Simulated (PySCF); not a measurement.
C₅H₁₁FO₂Si (SMILES CO[Si](F)(OC)C1CC1)

Input

```
{"job": {"kind": "nmr", "xc": "PBE0", "basis": "pcSseg-1"}, "charge": 0, "multiplicity": 1}
C      2.443181    -1.013082    -0.108782
O      1.671063     0.101752     0.259340
Si     0.133525     0.454710    -0.110045
F      0.068975     0.542540    -1.731618
O     -0.234787     1.872618     0.544585
C      0.510699     3.064222     0.580236
C     -1.154024    -0.775806     0.460013
C     -2.449883    -0.955733    -0.283286
C     -1.406850    -2.017744    -0.354160
H      1.997595    -1.933236     0.273696
H      2.524175    -1.082568    -1.194665
H      3.435011    -0.880866     0.323133
H      1.528658     2.868178     0.917919
H      0.544188     3.517973    -0.411625
H      0.012854     3.739587     1.275648
H     -1.224176    -0.912044     1.532210
H     -3.340386    -1.146383     0.296560
H     -2.620277    -0.350418    -1.159265
H     -1.575170    -2.947296     0.170188
H     -0.869517    -2.135725    -1.283118
```

Launched as:

```sh
OMP_NUM_THREADS=1 python probes_run.py task.json out
```

Geometry: GFN2-xTB.

The calculation used PySCF, PBE0/pcSseg-1, SCF density, gas phase, non-relativistic.

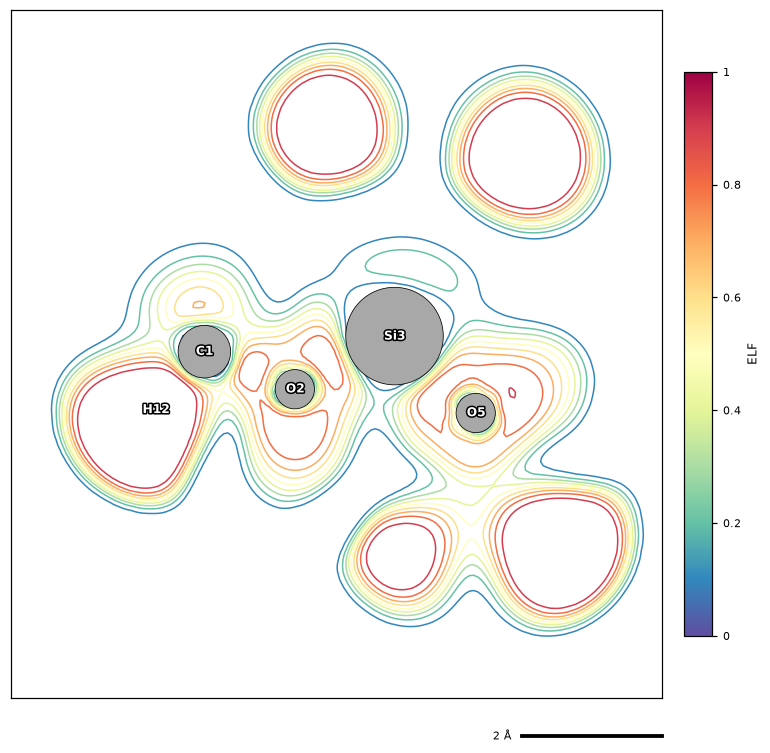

Figure 1. Electron localisation function on the plane of atoms O2, Si3 and O5. Grey discs cover the atomic cores.

Question: Read the bonding off the picture.

Answer:
- The section cuts through C, O, Si and H sites.
- C–O (1.41 Å): the ELF peaks at about 0.90 between the atoms; a polar covalent bond.
- Si–O (1.60 Å): the ELF peaks at about 0.85 between the atoms, as expected for a polar covalent bond.
- C–H (1.09 Å): the ELF climbs to about 1 towards the hydrogen, as it does in any bond to H; an ordinary covalent bond to hydrogen.
- The ELF also peaks beside O2 and O5, away from the bonds: lone-pair regions.

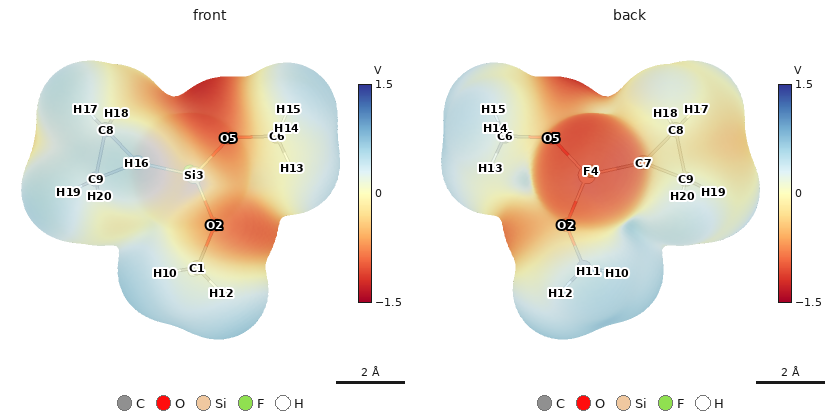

Figure 2. The molecular electrostatic potential painted on the density surface at 0.001 e/bohr³, seen from the front and from behind; red is negative and blue positive.

Question: Describe the electrostatic potential map.

Answer: The most negative region (about −1.2 V, or −28 kcal/mol for a unit charge) lies over O5, the most positive (about +0.6 V, or +14 kcal/mol for a unit charge) over C1, Si3, H10 and H12. O5 is a likely acceptor of a hydrogen bond.

Time and hardware: the PBE0/pcSseg-1 NMR shielding run behind this (20 atoms in its input) needed 59 s (wall time) on one thread of Arm Neoverse V1, with a peak memory of 1 GiB. The host was shared with other jobs.
